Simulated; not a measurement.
Pu⁷⁶⁺ (Z = 94, 18 electrons); electrons: [Ne] 3s2 3p5.5 4f0.5 (3p: 3 up, 2.5 down, 4f: 0.5 up, 0 down). Theory: scalar-relativistic Kohn-Sham, PBEsol, spin-polarised, spherical densities, finite nucleus (computed with the in-house radial solver).

Wanted: the radial spin density.

The curve integrates to 1 unpaired electron, held by 3p (+0.5) and 4f (+0.5). Its largest value, 6.17 electrons/bohr, lies near r = 0.14 bohr. Regions of the opposite sign are negligible.

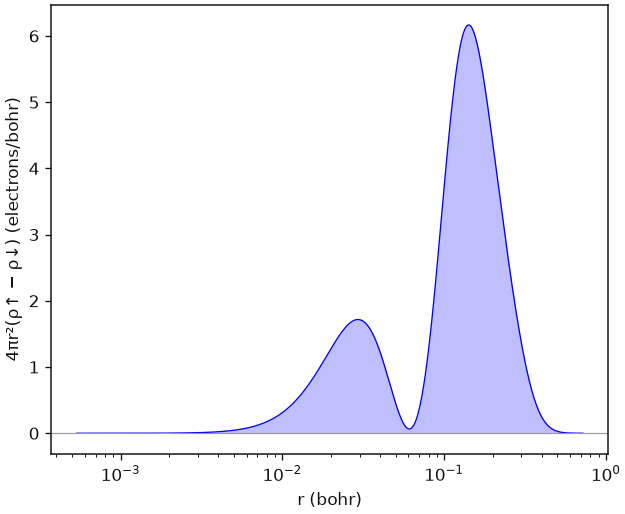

Time and hardware: the run behind this took 0.13 s of wall time on one thread (processor not recorded).
